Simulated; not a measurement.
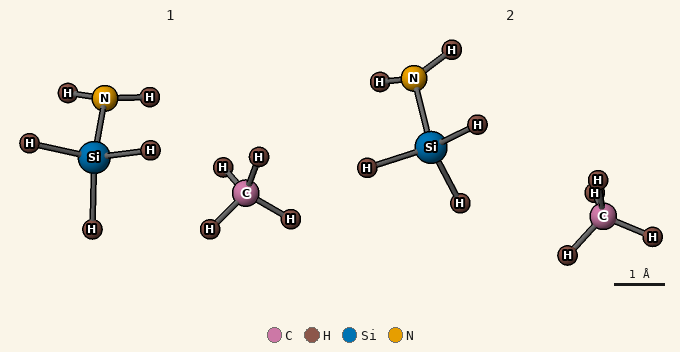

Two geometries of CH9NSi (coarse preliminary run), drawn at one scale. One is the start of a relaxation, the other its converged end. A ball-and-stick model, seen from a free direction.

The calculation used an electronic-structure code, RKS PBE-D4/def2-SVP. Settings: force threshold 0.03 eV/Å; at most 250 steps.

**Which one is relaxed?**

Structure 1 is the relaxed one. Over 17 accepted moves (18 points after the start) the energy falls by 0.189 eV. The largest force component goes from 0.83 to 0.021 eV/Å. The line search rejected the trial step at point 13 of the run. The largest move after the best rigid fit is that of an H atom, 1.33 Å. Largest moves by element: H 1.33 Å, N 0.83 Å, C 0.62 Å, Si 0.22 Å. Some distances before and after: H–Si 1.472 → 1.517 Å, H–Si 1.461 → 1.505 Å, N–Si 1.724 → 1.747 Å, C–H 1.082 → 1.106 Å. Among the angles between lasting bonds that change: H–Si–H 113.3° → 110.3°, N–Si–H 104.9° → 107.7°, H–Si–H 109.3° → 106.9°. The run took 16 s on 4 threads of Arm Neoverse V1, on a shared host.

Limits of the set-up: the start holds two separate molecules, 2.9 Å apart at their closest, whose relative position is a soft coordinate.
